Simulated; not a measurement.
## Molecular dynamics of BNH₄ClF (part 1 of 5)

The run: molecular dynamics of BNH₄ClF. Method and program: RKS PBE-D4/def2-SVP.

It belongs to a series of runs on one base structure; here: dynamics from the highest image of the converged band. Figures and captions count atoms from 1; the log counts them from 0 in places.

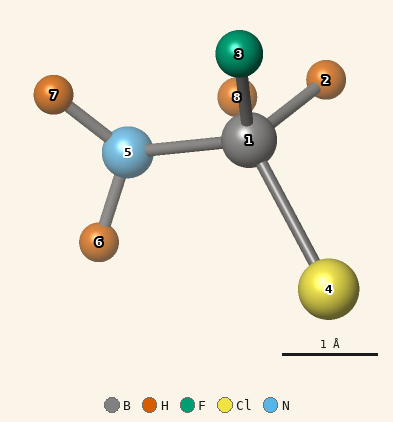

*The input geometry (ball-and-stick view, seen at a tilt; atoms are numbered from 1 in the order of the input).*

Bond lengths as drawn: B–Cl 1.81 Å, B–F 1.36 Å, B–H 1.44 Å, B–N 1.56 Å and H–N 1.02 to 1.03 Å.

### Results in brief

| quantity | value |
| --- | --- |
| outcome | finished |
| mean temperature over the second half | 1675 K |
| trajectory | 200 steps, 100 fs |
| ensemble | nve |
| temperature in the input | 300.0 K |
| time step | 0.5 fs |
| potential energy (last step) | −17455.5039 eV |
| mean-field energy (last step) | −17455.4006 eV |
| largest force (length of the vector) (last step) | 3.922 eV/Å |
| hardware | 1 thread of Intel Xeon (Granite Rapids), 32 GiB of memory available, shared host |
| wall time | 3 min |
| peak memory | 0.13 GiB |

### Remarks

So short a trajectory is not equilibrated.

### The input
```yaml
crystal:
  periodic: [false, false, false]
  atoms:
    - { symbol: B, position_ang: [-0.021332, -0.379906, 0.106164] }
    - { symbol: H, position_ang: [-0.302761, 0.360733, 1.30633] }
    - { symbol: F, position_ang: [1.27358, -0.102172, -0.195202] }
    - { symbol: Cl, position_ang: [-1.302638, 0.137677, -1.068587] }
    - { symbol: "N", position_ang: [-0.245703, -1.788563, 0.727006] }
    - { symbol: H, position_ang: [-1.041197, -2.331372, 0.377777] }
    - { symbol: H, position_ang: [0.599608, -2.357331, 0.84349] }
    - { symbol: H, position_ang: [-0.395058, -0.644167, 1.50032] }
basis:
  gaussian: { orbitals: def2-SVP }
hamiltonian:
  xc: pbe
  dispersion: d4
md:
  timestep: 0.5
  n_steps: 200
  ensemble: nve
  temperature: 300.0
  initial_velocities: maxwell_boltzmann
  seed: 3195
```

Launched with:
```bash
dft run input.yaml --threads 1 --pin off --max-ram 2048MiB --backend cpu --events-out ev --progress --plain --runs-dir out
```

### Output
```
Engine: dft, x86_64-unknown-linux-gnu
Functional definition: PBE
  parameter kappa = 0.804
  parameter beta = 0.06672455060314922
  exchange = pbe_x(kappa = kappa, mu = beta*pi^2/3)
  correlation = pbe_c(beta = beta)
901 factors; their error is unknown
mean field evaluation 1: about -17447.9257 eV, gradient 5.8e1 eV
mean field evaluation 2: about -17429.8124 eV, gradient 1.0e2 eV
mean field evaluation 4: about -17454.3694 eV, gradient 4.4e0 eV
mean field evaluation 8: about -17454.3646 eV, gradient 2.1e-1 eV
mean field evaluation 16: about -17454.3647 eV, gradient 1.3e-5 eV
mean field -17454.36474146 eV, -641.4360732553 hartree, gradient 1.3e-5 eV, S^2 0.000000; 0 other end points of the search recorded, 0 dependent functions left out
the calculation of the forces begins
reference -17454.36477017 eV, -641.4360743103 hartree; 21, 21 occupied and 59, 59 virtual orbitals, 901 factors
md step     0: t =     0.00 fs  T =   300.0 K  F+E_penalty+E_count = -17454.49977072 eV  E_kin = 0.232668 eV  conserved = -17454.26710272 eV  (27 SCF iters)
these checks for a lower state are left out or cut short: starts, cluster_reference, orbital_swaps, neighbouring_geometries, increment
901 factors; their error is unknown
mean field -17454.35509449 eV, -641.4357187357 hartree, gradient 1.2e-5 eV, S^2 0.000000; 0 other end points of the search recorded, 0 dependent functions left out
the calculation of the forces begins
reference -17454.35512301 eV, -641.4357197838 hartree; 21, 21 occupied and 59, 59 virtual orbitals, 901 factors
md step     1: t =     0.50 fs  T =   287.2 K  F+E_penalty+E_count = -17454.48969312 eV  E_kin = 0.222716 eV  conserved = -17454.26697672 eV  (30 SCF iters, 3 dispersion substeps)
[... from here on the SCF iterations and repeated set-up lines of each step are left out, up to the last step ...]
md step     2: t =     1.00 fs  T =   252.5 K  F+E_penalty+E_count = -17454.46224012 eV  E_kin = 0.195851 eV  conserved = -17454.26638866 eV  (31 SCF iters, 3 dispersion substeps)
md step     3: t =     1.50 fs  T =   208.0 K  F+E_penalty+E_count = -17454.42689400 eV  E_kin = 0.161330 eV  conserved = -17454.26556416 eV  (31 SCF iters, 3 dispersion substeps)
md step     4: t =     2.00 fs  T =   169.7 K  F+E_penalty+E_count = -17454.39651139 eV  E_kin = 0.131583 eV  conserved = -17454.26492817 eV  (31 SCF iters, 3 dispersion substeps)
md step     5: t =     2.50 fs  T =   149.6 K  F+E_penalty+E_count = -17454.38089004 eV  E_kin = 0.116055 eV  conserved = -17454.26483519 eV  (31 SCF iters, 3 dispersion substeps)
md step     6: t =     3.00 fs  T =   149.9 K  F+E_penalty+E_count = -17454.38151781 eV  E_kin = 0.116224 eV  conserved = -17454.26529384 eV  (31 SCF iters, 3 dispersion substeps)
md step     7: t =     3.50 fs  T =   161.8 K  F+E_penalty+E_count = -17454.39142518 eV  E_kin = 0.125454 eV  conserved = -17454.26597132 eV  (31 SCF iters, 3 dispersion substeps)
md step     8: t =     4.00 fs  T =   172.3 K  F+E_penalty+E_count = -17454.40009476 eV  E_kin = 0.133627 eV  conserved = -17454.26646729 eV  (31 SCF iters, 3 dispersion substeps)
md step     9: t =     4.50 fs  T =   171.4 K  F+E_penalty+E_count = -17454.39952059 eV  E_kin = 0.132947 eV  conserved = -17454.26657343 eV  (31 SCF iters, 3 dispersion substeps)
md step    10: t =     5.00 fs  T =   156.3 K  F+E_penalty+E_count = -17454.38756890 eV  E_kin = 0.121246 eV  conserved = -17454.26632293 eV  (31 SCF iters, 3 dispersion substeps)
md step    11: t =     5.50 fs  T =   131.3 K  F+E_penalty+E_count = -17454.36771446 eV  E_kin = 0.101831 eV  conserved = -17454.26588379 eV  (31 SCF iters, 3 dispersion substeps)
md step    12: t =     6.00 fs  T =   104.6 K  F+E_penalty+E_count = -17454.34658327 eV  E_kin = 0.081146 eV  conserved = -17454.26543767 eV  (31 SCF iters, 3 dispersion substeps)
md step    13: t =     6.50 fs  T =    85.1 K  F+E_penalty+E_count = -17454.33110503 eV  E_kin = 0.065988 eV  conserved = -17454.26511711 eV  (31 SCF iters, 3 dispersion substeps)
md step    14: t =     7.00 fs  T =    79.1 K  F+E_penalty+E_count = -17454.32631469 eV  E_kin = 0.061320 eV  conserved = -17454.26499463 eV  (31 SCF iters, 3 dispersion substeps)
md step    15: t =     7.50 fs  T =    89.0 K  F+E_penalty+E_count = -17454.33408581 eV  E_kin = 0.068993 eV  conserved = -17454.26509276 eV  (31 SCF iters, 3 dispersion substeps)
md step    16: t =     8.00 fs  T =   112.6 K  F+E_penalty+E_count = -17454.35273985 eV  E_kin = 0.087348 eV  conserved = -17454.26539216 eV  (31 SCF iters, 3 dispersion substeps)
md step    17: t =     8.50 fs  T =   143.9 K  F+E_penalty+E_count = -17454.37742955 eV  E_kin = 0.111600 eV  conserved = -17454.26582971 eV  (28 SCF iters, 3 dispersion substeps)
md step    18: t =     9.00 fs  T =   174.0 K  F+E_penalty+E_count = -17454.40126982 eV  E_kin = 0.134981 eV  conserved = -17454.26628843 eV  (31 SCF iters, 3 dispersion substeps)
md step    19: t =     9.50 fs  T =   194.3 K  F+E_penalty+E_count = -17454.41727949 eV  E_kin = 0.150681 eV  conserved = -17454.26659839 eV  (31 SCF iters, 3 dispersion substeps)
md step    20: t =    10.00 fs  T =   199.2 K  F+E_penalty+E_count = -17454.42104914 eV  E_kin = 0.154470 eV  conserved = -17454.26657867 eV  (31 SCF iters, 3 dispersion substeps)
md step    21: t =    10.50 fs  T =   189.9 K  F+E_penalty+E_count = -17454.41343459 eV  E_kin = 0.147296 eV  conserved = -17454.26613859 eV  (31 SCF iters, 3 dispersion substeps)
md step    22: t =    11.00 fs  T =   175.8 K  F+E_penalty+E_count = -17454.40172608 eV  E_kin = 0.136327 eV  conserved = -17454.26539915 eV  (31 SCF iters, 3 dispersion substeps)
md step    23: t =    11.50 fs  T =   171.3 K  F+E_penalty+E_count = -17454.39757882 eV  E_kin = 0.132867 eV  conserved = -17454.26471154 eV  (30 SCF iters, 3 dispersion substeps)
md step    24: t =    12.00 fs  T =   189.7 K  F+E_penalty+E_count = -17454.41159222 eV  E_kin = 0.147116 eV  conserved = -17454.26447618 eV  (30 SCF iters, 3 dispersion substeps)
md step    25: t =    12.50 fs  T =   235.2 K  F+E_penalty+E_count = -17454.44730416 eV  E_kin = 0.182448 eV  conserved = -17454.26485585 eV  (30 SCF iters, 3 dispersion substeps)
md step    26: t =    13.00 fs  T =   300.5 K  F+E_penalty+E_count = -17454.49874221 eV  E_kin = 0.233085 eV  conserved = -17454.26565705 eV  (30 SCF iters, 3 dispersion substeps)
md step    27: t =    13.50 fs  T =   369.7 K  F+E_penalty+E_count = -17454.55323864 eV  E_kin = 0.286736 eV  conserved = -17454.26650267 eV  (30 SCF iters, 3 dispersion substeps)
md step    28: t =    14.00 fs  T =   425.5 K  F+E_penalty+E_count = -17454.59710462 eV  E_kin = 0.330022 eV  conserved = -17454.26708239 eV  (30 SCF iters, 3 dispersion substeps)
md step    29: t =    14.50 fs  T =   457.3 K  F+E_penalty+E_count = -17454.62189087 eV  E_kin = 0.354666 eV  conserved = -17454.26722512 eV  (30 SCF iters, 3 dispersion substeps)
md step    30: t =    15.00 fs  T =   466.1 K  F+E_penalty+E_count = -17454.62865618 eV  E_kin = 0.361494 eV  conserved = -17454.26716226 eV  (30 SCF iters, 3 dispersion substeps)
md step    31: t =    15.50 fs  T =   455.2 K  F+E_penalty+E_count = -17454.61983608 eV  E_kin = 0.353021 eV  conserved = -17454.26681549 eV  (30 SCF iters, 3 dispersion substeps)
md step    32: t =    16.00 fs  T =   432.9 K  F+E_penalty+E_count = -17454.60176029 eV  E_kin = 0.335741 eV  conserved = -17454.26601949 eV  (30 SCF iters, 3 dispersion substeps)
md step    33: t =    16.50 fs  T =   417.5 K  F+E_penalty+E_count = -17454.58861348 eV  E_kin = 0.323767 eV  conserved = -17454.26484665 eV  (29 SCF iters, 3 dispersion substeps)
md step    34: t =    17.00 fs  T =   432.9 K  F+E_penalty+E_count = -17454.59962906 eV  E_kin = 0.335716 eV  conserved = -17454.26391331 eV  (29 SCF iters, 3 dispersion substeps)
md step    35: t =    17.50 fs  T =   496.5 K  F+E_penalty+E_count = -17454.64912388 eV  E_kin = 0.385030 eV  conserved = -17454.26409423 eV  (29 SCF iters, 3 dispersion substeps)
md step    36: t =    18.00 fs  T =   604.2 K  F+E_penalty+E_count = -17454.73408070 eV  E_kin = 0.468566 eV  conserved = -17454.26551506 eV  (28 SCF iters, 3 dispersion substeps)
md step    37: t =    18.50 fs  T =   729.2 K  F+E_penalty+E_count = -17454.83276763 eV  E_kin = 0.565508 eV  conserved = -17454.26725940 eV  (29 SCF iters, 3 dispersion substeps)
md step    38: t =    19.00 fs  T =   837.9 K  F+E_penalty+E_count = -17454.91813923 eV  E_kin = 0.649838 eV  conserved = -17454.26830123 eV  (29 SCF iters, 3 dispersion substeps)
md step    39: t =    19.50 fs  T =   909.4 K  F+E_penalty+E_count = -17454.97352789 eV  E_kin = 0.705264 eV  conserved = -17454.26826347 eV  (29 SCF iters, 3 dispersion substeps)
md step    40: t =    20.00 fs  T =   944.0 K  F+E_penalty+E_count = -17454.99947619 eV  E_kin = 0.732109 eV  conserved = -17454.26736733 eV  (29 SCF iters, 3 dispersion substeps)
md step    41: t =    20.50 fs  T =   959.3 K  F+E_penalty+E_count = -17455.01010388 eV  E_kin = 0.743984 eV  conserved = -17454.26612001 eV  (29 SCF iters, 3 dispersion substeps)
md step    42: t =    21.00 fs  T =   978.1 K  F+E_penalty+E_count = -17455.02343166 eV  E_kin = 0.758542 eV  conserved = -17454.26488967 eV  (29 SCF iters, 3 dispersion substeps)
md step    43: t =    21.50 fs  T =  1022.4 K  F+E_penalty+E_count = -17455.05714420 eV  E_kin = 0.792964 eV  conserved = -17454.26418059 eV  (29 SCF iters, 3 dispersion substeps)
md step    44: t =    22.00 fs  T =  1106.2 K  F+E_penalty+E_count = -17455.12229969 eV  E_kin = 0.857886 eV  conserved = -17454.26441363 eV  (28 SCF iters, 3 dispersion substeps)
md step    45: t =    22.50 fs  T =  1224.8 K  F+E_penalty+E_count = -17455.21537724 eV  E_kin = 0.949918 eV  conserved = -17454.26545926 eV  (29 SCF iters, 3 dispersion substeps)
md step    46: t =    23.00 fs  T =  1359.1 K  F+E_penalty+E_count = -17455.32087626 eV  E_kin = 1.054095 eV  conserved = -17454.26678169 eV  (30 SCF iters, 3 dispersion substeps)
md step    47: t =    23.50 fs  T =  1485.6 K  F+E_penalty+E_count = -17455.42037854 eV  E_kin = 1.152207 eV  conserved = -17454.26817136 eV  (30 SCF iters, 3 dispersion substeps)
md step    48: t =    24.00 fs  T =  1578.0 K  F+E_penalty+E_count = -17455.49313180 eV  E_kin = 1.223837 eV  conserved = -17454.26929527 eV  (30 SCF iters, 3 dispersion substeps)
md step    49: t =    24.50 fs  T =  1615.5 K  F+E_penalty+E_count = -17455.52227847 eV  E_kin = 1.252892 eV  conserved = -17454.26938655 eV  (29 SCF iters, 3 dispersion substeps)
md step    50: t =    25.00 fs  T =  1600.2 K  F+E_penalty+E_count = -17455.50881349 eV  E_kin = 1.241023 eV  conserved = -17454.26779010 eV  (29 SCF iters, 3 dispersion substeps)
md step    51: t =    25.50 fs  T =  1566.1 K  F+E_penalty+E_count = -17455.47966848 eV  E_kin = 1.214587 eV  conserved = -17454.26508164 eV  (29 SCF iters, 3 dispersion substeps)
md step    52: t =    26.00 fs  T =  1563.7 K  F+E_penalty+E_count = -17455.47636565 eV  E_kin = 1.212754 eV  conserved = -17454.26361174 eV  (29 SCF iters, 3 dispersion substeps)
md step    53: t =    26.50 fs  T =  1619.2 K  F+E_penalty+E_count = -17455.52071489 eV  E_kin = 1.255807 eV  conserved = -17454.26490768 eV  (28 SCF iters, 3 dispersion substeps)
md step    54: t =    27.00 fs  T =  1710.4 K  F+E_penalty+E_count = -17455.59388205 eV  E_kin = 1.326490 eV  conserved = -17454.26739198 eV  (29 SCF iters, 3 dispersion substeps)
md step    55: t =    27.50 fs  T =  1791.1 K  F+E_penalty+E_count = -17455.65793477 eV  E_kin = 1.389112 eV  conserved = -17454.26882255 eV  (28 SCF iters, 3 dispersion substeps)
md step    56: t =    28.00 fs  T =  1830.8 K  F+E_penalty+E_count = -17455.68863254 eV  E_kin = 1.419865 eV  conserved = -17454.26876736 eV  (26 SCF iters, 3 dispersion substeps)
md step    57: t =    28.50 fs  T =  1826.6 K  F+E_penalty+E_count = -17455.68452728 eV  E_kin = 1.416599 eV  conserved = -17454.26792785 eV  (29 SCF iters, 3 dispersion substeps)
md step    58: t =    29.00 fs  T =  1793.5 K  F+E_penalty+E_count = -17455.65792295 eV  E_kin = 1.390974 eV  conserved = -17454.26694933 eV  (28 SCF iters, 3 dispersion substeps)
md step    59: t =    29.50 fs  T =  1750.6 K  F+E_penalty+E_count = -17455.62365118 eV  E_kin = 1.357691 eV  conserved = -17454.26596058 eV  (28 SCF iters, 3 dispersion substeps)
md step    60: t =    30.00 fs  T =  1716.7 K  F+E_penalty+E_count = -17455.59632427 eV  E_kin = 1.331365 eV  conserved = -17454.26495903 eV  (29 SCF iters, 3 dispersion substeps)
md step    61: t =    30.50 fs  T =  1710.8 K  F+E_penalty+E_count = -17455.59118719 eV  E_kin = 1.326864 eV  conserved = -17454.26432338 eV  (28 SCF iters, 3 dispersion substeps)
md step    62: t =    31.00 fs  T =  1745.6 K  F+E_penalty+E_count = -17455.61827718 eV  E_kin = 1.353805 eV  conserved = -17454.26447184 eV  (29 SCF iters, 3 dispersion substeps)
md step    63: t =    31.50 fs  T =  1818.5 K  F+E_penalty+E_count = -17455.67609955 eV  E_kin = 1.410375 eV  conserved = -17454.26572443 eV  (28 SCF iters, 3 dispersion substeps)
md step    64: t =    32.00 fs  T =  1906.1 K  F+E_penalty+E_count = -17455.74598147 eV  E_kin = 1.478259 eV  conserved = -17454.26772270 eV  (28 SCF iters, 3 dispersion substeps)
md step    65: t =    32.50 fs  T =  1971.3 K  F+E_penalty+E_count = -17455.79805284 eV  E_kin = 1.528850 eV  conserved = -17454.26920253 eV  (28 SCF iters, 3 dispersion substeps)
md step    66: t =    33.00 fs  T =  1989.5 K  F+E_penalty+E_count = -17455.81178186 eV  E_kin = 1.542959 eV  conserved = -17454.26882309 eV  (28 SCF iters, 3 dispersion substeps)
md step    67: t =    33.50 fs  T =  1971.0 K  F+E_penalty+E_count = -17455.79517298 eV  E_kin = 1.528606 eV  conserved = -17454.26656684 eV  (28 SCF iters, 3 dispersion substeps)
md step    68: t =    34.00 fs  T =  1957.1 K  F+E_penalty+E_count = -17455.78256278 eV  E_kin = 1.517887 eV  conserved = -17454.26467558 eV  (28 SCF iters, 3 dispersion substeps)
md step    69: t =    34.50 fs  T =  1981.1 K  F+E_penalty+E_count = -17455.80168667 eV  E_kin = 1.536424 eV  conserved = -17454.26526284 eV  (28 SCF iters, 3 dispersion substeps)
md step    70: t =    35.00 fs  T =  2033.7 K  F+E_penalty+E_count = -17455.84449507 eV  E_kin = 1.577225 eV  conserved = -17454.26727049 eV  (28 SCF iters, 3 dispersion substeps)
md step    71: t =    35.50 fs  T =  2079.4 K  F+E_penalty+E_count = -17455.88106141 eV  E_kin = 1.612669 eV  conserved = -17454.26839239 eV  (28 SCF iters, 3 dispersion substeps)
md step    72: t =    36.00 fs  T =  2094.3 K  F+E_penalty+E_count = -17455.89235635 eV  E_kin = 1.624287 eV  conserved = -17454.26806925 eV  (28 SCF iters, 3 dispersion substeps)
md step    73: t =    36.50 fs  T =  2080.6 K  F+E_penalty+E_count = -17455.88075896 eV  E_kin = 1.613632 eV  conserved = -17454.26712718 eV  (28 SCF iters, 3 dispersion substeps)
md step    74: t =    37.00 fs  T =  2054.0 K  F+E_penalty+E_count = -17455.85942851 eV  E_kin = 1.593024 eV  conserved = -17454.26640453 eV  (28 SCF iters, 3 dispersion substeps)
md step    75: t =    37.50 fs  T =  2027.6 K  F+E_penalty+E_count = -17455.83872598 eV  E_kin = 1.572564 eV  conserved = -17454.26616202 eV  (26 SCF iters, 3 dispersion substeps)
md step    76: t =    38.00 fs  T =  2005.3 K  F+E_penalty+E_count = -17455.82146565 eV  E_kin = 1.555227 eV  conserved = -17454.26623913 eV  (28 SCF iters, 3 dispersion substeps)
md step    77: t =    38.50 fs  T =  1985.3 K  F+E_penalty+E_count = -17455.80618799 eV  E_kin = 1.539714 eV  conserved = -17454.26647439 eV  (28 SCF iters, 3 dispersion substeps)
md step    78: t =    39.00 fs  T =  1963.6 K  F+E_penalty+E_count = -17455.78958062 eV  E_kin = 1.522865 eV  conserved = -17454.26671594 eV  (28 SCF iters, 3 dispersion substeps)
md step    79: t =    39.50 fs  T =  1936.1 K  F+E_penalty+E_count = -17455.76856903 eV  E_kin = 1.501546 eV  conserved = -17454.26702323 eV  (27 SCF iters, 3 dispersion substeps)
md step    80: t =    40.00 fs  T =  1897.0 K  F+E_penalty+E_count = -17455.73865980 eV  E_kin = 1.471219 eV  conserved = -17454.26744047 eV  (28 SCF iters, 3 dispersion substeps)
md step    81: t =    40.50 fs  T =  1839.2 K  F+E_penalty+E_count = -17455.69400580 eV  E_kin = 1.426422 eV  conserved = -17454.26758425 eV  (28 SCF iters, 3 dispersion substeps)
md step    82: t =    41.00 fs  T =  1763.7 K  F+E_penalty+E_count = -17455.63460985 eV  E_kin = 1.367853 eV  conserved = -17454.26675682 eV  (28 SCF iters, 3 dispersion substeps)
md step    83: t =    41.50 fs  T =  1689.8 K  F+E_penalty+E_count = -17455.57558111 eV  E_kin = 1.310568 eV  conserved = -17454.26501293 eV  (28 SCF iters, 3 dispersion substeps)
md step    84: t =    42.00 fs  T =  1649.8 K  F+E_penalty+E_count = -17455.54368763 eV  E_kin = 1.279532 eV  conserved = -17454.26415571 eV  (28 SCF iters, 3 dispersion substeps)
md step    85: t =    42.50 fs  T =  1657.3 K  F+E_penalty+E_count = -17455.55099491 eV  E_kin = 1.285356 eV  conserved = -17454.26563925 eV  (28 SCF iters, 3 dispersion substeps)
md step    86: t =    43.00 fs  T =  1686.0 K  F+E_penalty+E_count = -17455.57559904 eV  E_kin = 1.307633 eV  conserved = -17454.26796621 eV  (28 SCF iters, 3 dispersion substeps)
md step    87: t =    43.50 fs  T =  1693.5 K  F+E_penalty+E_count = -17455.58228916 eV  E_kin = 1.313444 eV  conserved = -17454.26884468 eV  (28 SCF iters, 3 dispersion substeps)
md step    88: t =    44.00 fs  T =  1660.2 K  F+E_penalty+E_count = -17455.55556259 eV  E_kin = 1.287614 eV  conserved = -17454.26794890 eV  (28 SCF iters, 3 dispersion substeps)
md step    89: t =    44.50 fs  T =  1599.4 K  F+E_penalty+E_count = -17455.50675407 eV  E_kin = 1.240441 eV  conserved = -17454.26631309 eV  (28 SCF iters, 3 dispersion substeps)
md step    90: t =    45.00 fs  T =  1540.9 K  F+E_penalty+E_count = -17455.46002093 eV  E_kin = 1.195097 eV  conserved = -17454.26492368 eV  (28 SCF iters, 3 dispersion substeps)
md step    91: t =    45.50 fs  T =  1511.6 K  F+E_penalty+E_count = -17455.43655864 eV  E_kin = 1.172344 eV  conserved = -17454.26421495 eV  (28 SCF iters, 3 dispersion substeps)
md step    92: t =    46.00 fs  T =  1525.1 K  F+E_penalty+E_count = -17455.44704302 eV  E_kin = 1.182794 eV  conserved = -17454.26424905 eV  (28 SCF iters, 3 dispersion substeps)
md step    93: t =    46.50 fs  T =  1580.5 K  F+E_penalty+E_count = -17455.49077577 eV  E_kin = 1.225771 eV  conserved = -17454.26500520 eV  (28 SCF iters, 3 dispersion substeps)
md step    94: t =    47.00 fs  T =  1662.8 K  F+E_penalty+E_count = -17455.55597117 eV  E_kin = 1.289618 eV  conserved = -17454.26635325 eV  (28 SCF iters, 3 dispersion substeps)
md step    95: t =    47.50 fs  T =  1745.6 K  F+E_penalty+E_count = -17455.62187831 eV  E_kin = 1.353819 eV  conserved = -17454.26805953 eV  (28 SCF iters, 3 dispersion substeps)
md step    96: t =    48.00 fs  T =  1796.1 K  F+E_penalty+E_count = -17455.66247934 eV  E_kin = 1.392953 eV  conserved = -17454.26952666 eV  (28 SCF iters, 3 dispersion substeps)
md step    97: t =    48.50 fs  T =  1788.2 K  F+E_penalty+E_count = -17455.65659298 eV  E_kin = 1.386857 eV  conserved = -17454.26973610 eV  (27 SCF iters, 3 dispersion substeps)
md step    98: t =    49.00 fs  T =  1722.5 K  F+E_penalty+E_count = -17455.60379718 eV  E_kin = 1.335921 eV  conserved = -17454.26787610 eV  (28 SCF iters, 3 dispersion substeps)
md step    99: t =    49.50 fs  T =  1637.4 K  F+E_penalty+E_count = -17455.53470045 eV  E_kin = 1.269924 eV  conserved = -17454.26477618 eV  (28 SCF iters, 3 dispersion substeps)
md step   100: t =    50.00 fs  T =  1589.6 K  F+E_penalty+E_count = -17455.49610545 eV  E_kin = 1.232843 eV  conserved = -17454.26326258 eV  (27 SCF iters, 3 dispersion substeps)
```
